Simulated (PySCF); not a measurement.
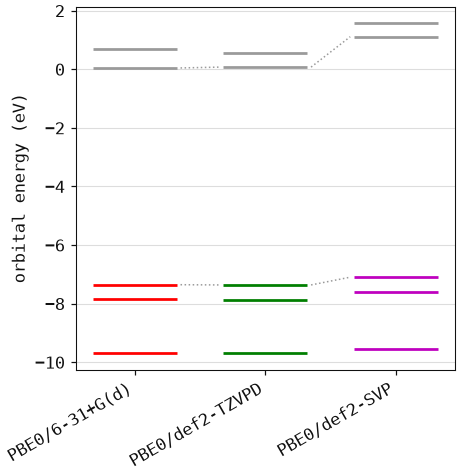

Frontier orbital energies of C₃H₇NO, SMILES CCC(N)=O at one geometry, PySCF 2.14.0, at a PBE0-D3(BJ)/def2-SVP geometry (no frequency check). Empty levels are grey, levels within 0.1 eV stand side by side; all columns show the same few orbitals around the gap. Dotted lines join the HOMOs and the LUMOs.

**How do the frontier levels move from column to column?**

The separation grows from 7.40 eV (PBE0/6-31+G(d)) to 8.21 eV (PBE0/def2-SVP).

| level | HOMO (eV) | LUMO (eV) | separation (eV) |
| --- | --- | --- | --- |
| PBE0/6-31+G(d) | −7.36 | 0.04 | 7.40 |
| PBE0/def2-TZVPD | −7.36 | 0.07 | 7.43 |
| PBE0/def2-SVP | −7.10 | 1.11 | 8.21 |

Caveats, for all or some of the runs: empty levels above zero depend strongly on the basis; one conformer of a flexible molecule.

Wall-clock times with 12 atoms in the input: TDDFT PBE0/6-31+G*, 10 s; TDDFT PBE0/def2-SVP, 10 s; TDDFT PBE0/def2-TZVPD, 36 s. They ran on one thread of Arm Neoverse V1. Each time covers all that its run computed. The hosts were shared with other jobs, which can slow a run.
